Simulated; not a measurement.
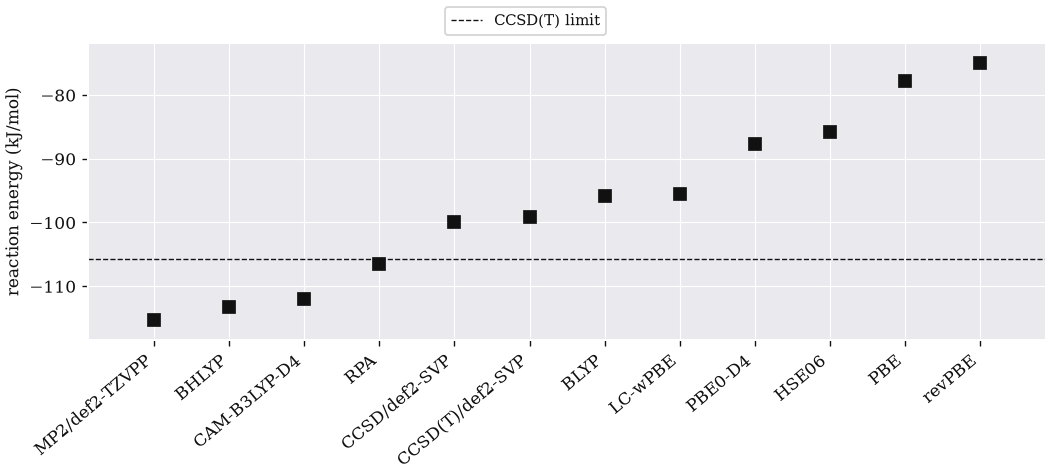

Electronic reaction energy of AlSiH₃ClF ([F][AlH][SiH2]Cl) + BNH₄O (NBO) → BSiNH₅OCl (NBO[SiH2]Cl) + AlH₂F ([F][AlH2]) (SMILES in brackets) at several levels (functionals in def2-TZVPP unless a basis is named), isolated molecules at PBE0-D4 triple-zeta geometries, minima by their frequencies, no zero-point or thermal terms. The line is frozen-core CCSD(T) at the basis limit (MP2 extrapolated from triple and quadruple zeta, plus CCSD(T) less MP2 in a smaller set). RPA holds a correlation term that converges slowly with the basis, so part of the distance to the limit is basis error. No dispersion term is added to BHLYP, BLYP, LC-wPBE, HSE06, PBE and revPBE. The distance of MP2/def2-TZVPP, CCSD/def2-SVP and CCSD(T)/def2-SVP to the limit includes basis error.

Q: What range do the values span, the line included?

A: From −115.3 kJ/mol (MP2/def2-TZVPP) to −75.0 kJ/mol (revPBE).

Q: Which level comes closest to the line (CCSD(T) limit), and which misses most?

A: Closest RPA (−106.6 kJ/mol), against −105.8 kJ/mol; farthest revPBE (−75.0 kJ/mol).

Note: one conformer of each flexible molecule.
